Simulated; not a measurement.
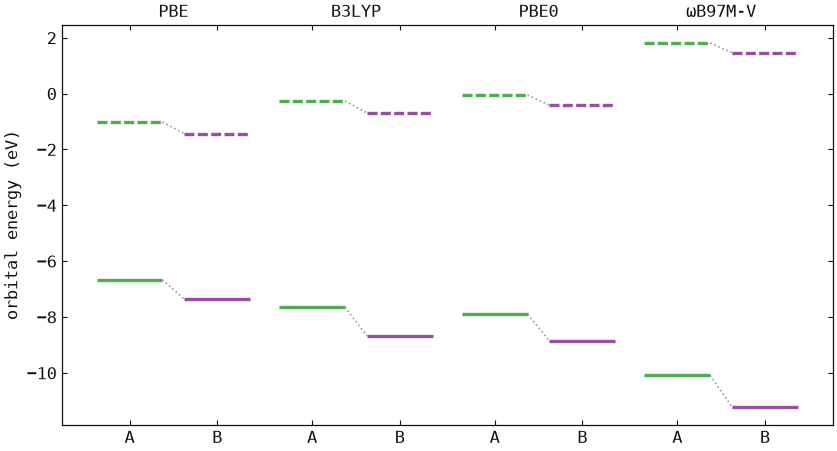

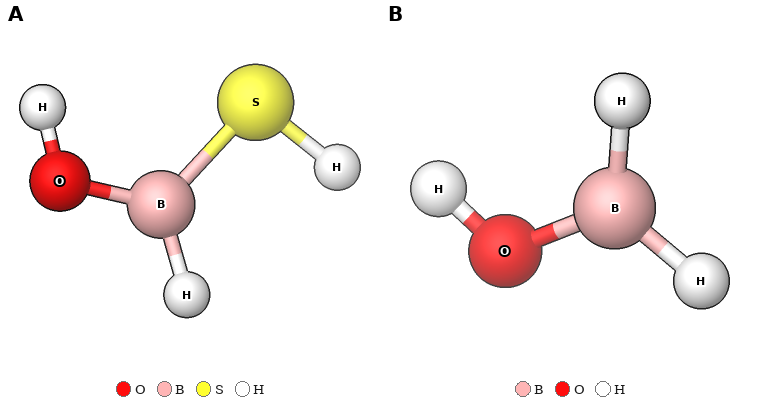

One change: A, BH₃SO (SMILES OBS), becomes B, BH₃O (SMILES BO). SH on B is replaced by H. HOMO (solid) and LUMO (dashed) computed in def2-TZVPP at PBE0-D4/def2-TZVP geometries, both minima by their frequencies, gas phase. Empty levels above zero depend strongly on the basis.

Question: What does the change do to HOMO and LUMO?

Answer: PBE: the HOMO falls by 0.69 eV, the LUMO falls by 0.41 eV, and the separation goes from 5.64 to 5.92 eV. B3LYP: the HOMO falls by 1.03 eV, the LUMO falls by 0.42 eV, and the separation goes from 7.37 to 7.99 eV. PBE0: the HOMO falls by 0.96 eV, the LUMO falls by 0.36 eV, and the separation goes from 7.85 to 8.44 eV. ωB97M-V: the HOMO falls by 1.14 eV, the LUMO falls by 0.34 eV, and the separation goes from 11.90 to 12.69 eV.

Question: Do the functionals agree on the effect?

Answer: They agree on the direction for both levels; the HOMO shift lies between −1.14 and −0.69 eV and the LUMO shift between −0.42 and −0.34 eV, while the separations themselves differ by up to 6.8 eV between functionals.
